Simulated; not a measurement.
# C3H8AlCl (SMILES CC(Cl)[CH2][AlH2]): what the fields show

The calculation's input:

```
crystal:
  periodic: [false, false, false]
  atoms:
    - {symbol: C, position_ang: [-1.435862, -0.580520, 0.267760]}
    - {symbol: C, position_ang: [0.037155, -0.880913, 0.429952]}
    - {symbol: Cl, position_ang: [0.281582, -2.668640, 0.191299]}
    - {symbol: C, position_ang: [0.916306, -0.093858, -0.507298]}
    - {symbol: Al, position_ang: [0.893406, 1.855934, -0.255216]}
    - {symbol: H, position_ang: [-1.628441, 0.470157, 0.512224]}
    - {symbol: H, position_ang: [-1.753520, -0.764242, -0.761148]}
    - {symbol: H, position_ang: [-2.043332, -1.196638, 0.930660]}
    - {symbol: H, position_ang: [0.337359, -0.723373, 1.467412]}
    - {symbol: H, position_ang: [1.961560, -0.413799, -0.406155]}
    - {symbol: H, position_ang: [0.648005, -0.316038, -1.547815]}
    - {symbol: H, position_ang: [1.557131, 2.784473, -1.357744]}
    - {symbol: H, position_ang: [0.249052, 2.492759, 1.050972]}
basis:
  gaussian: {orbitals: def2-TZVPP}
hamiltonian: {xc: pbe0, dispersion: d4}
output: {orbitals: {seedname: orbitals}}
```

Launched as:

```sh
dft run in.yaml --threads 4 --pin off --events-out ev --progress --plain --max-ram 10444MiB
```

Geometry: PBE0-D4/def2-TZVP.

These are results of RKS PBE0-D4/def2-TZVPP, not measurements.

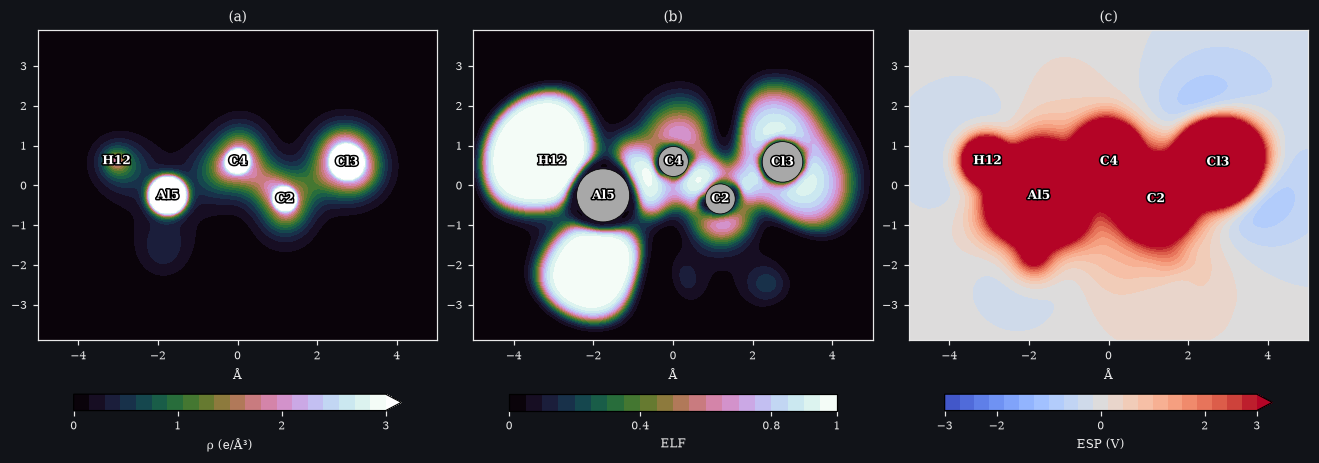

Figure 1. (a) electron density; (b) electron localisation function; (c) electrostatic potential on the plane of atoms Cl3, C2 and C4. Grey discs cover the atomic cores in the ELF map.

Interpret the plot.

- Atoms in the plane: C, Cl, Al and H.
- C–C (1.51 Å): ρ is about 1.7 e/Å³ halfway; the ELF peaks at about 0.95 between the atoms (a shared electron pair).
- C–Cl (1.82 Å): ρ is about 1.2 e/Å³ halfway; the ELF peaks at about 0.90 between the atoms: a shared electron pair.
- C–Al (1.97 Å): ρ is about 0.72 e/Å³ halfway; the ELF peaks at about 0.95 in the valence shell of C, 0.7 Å from its nucleus, and is about 0.85 at the midpoint.
- Al–H (1.59 Å): ρ at the midpoint is about 0.56 e/Å³; the ELF climbs to about 1 towards the hydrogen.
- The ELF also peaks beside Cl3, away from the bonds: lone-pair regions.
- In this plane, outside the dense part of the molecule, the potential is most negative (−0.9 V) near Cl3.

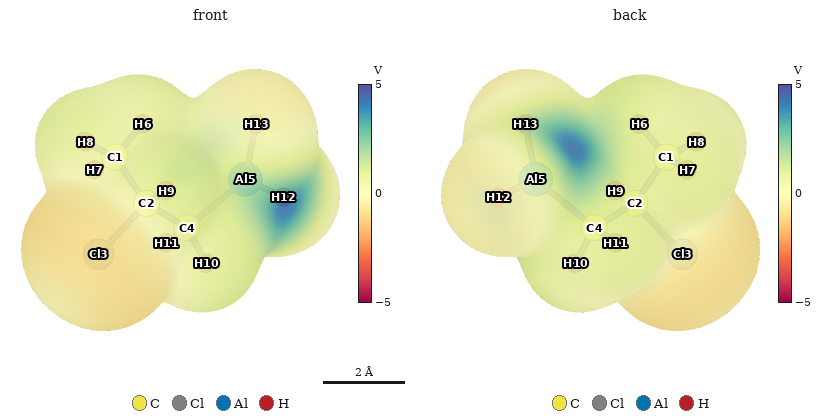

Figure 2. The electrostatic potential painted on the density surface at 0.002 e/bohr³, seen from the front and from behind; the colour scale runs from red (negative) to blue (positive).

Describe the electrostatic potential map.

The most negative region (about −0.8 V) lies over Cl3, the most positive (about +4.1 V) over Al5.

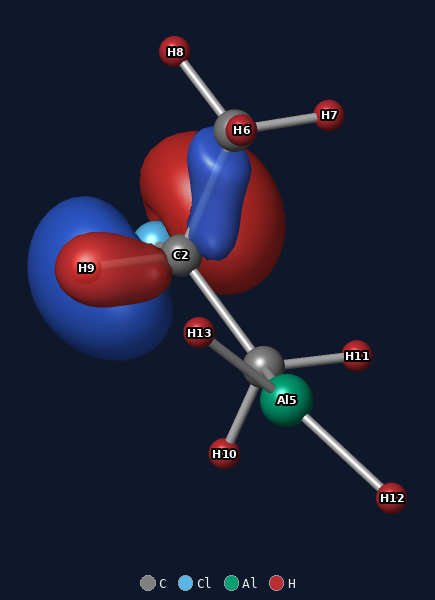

Figure 3. The HOMO−1 at ±0.2 Å⁻³ᐟ² (red and blue are the two phases), seen at an oblique angle.

What is the character of this orbital?

By Hirshfeld shares it lies mainly on Cl3 (about 80 %) and C2 (about 10 %); largely a lone pair of Cl3. Its energy is −8.20 eV.

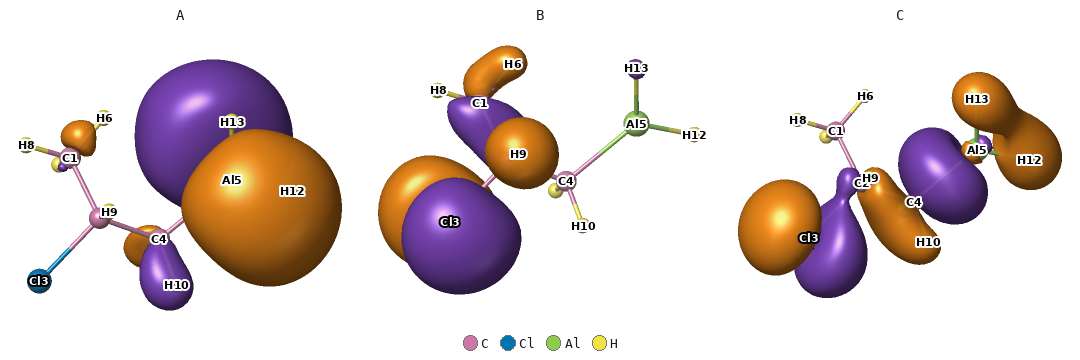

Figure 4. Three frontier orbitals at ±0.08 Å⁻³ᐟ² (orange and purple are the two phases), in no order.

Order the three orbitals by energy and name them.

B is the HOMO−1 (−8.20 eV). By Hirshfeld shares it lies mainly on Cl3 (about 80 %) and C2 (about 10 %); largely a lone pair of Cl3. C is the HOMO (−7.77 eV). By Hirshfeld shares it lies mainly on Cl3 (about 45 %), C4 (about 25 %) and Al5 (about 15 %). A is the LUMO (−1.61 eV). It lies mainly on Al5 (about 75 %).

What is the HOMO–LUMO gap?

6.16 eV between the orbital energies.

Run time: the PBE0-D4/def2-TZVPP single point behind this (13 atoms in its input) needed 2.5 s of wall time on 4 threads of Intel Xeon Platinum 8581C. The host was shared with other jobs. The program was a development build.
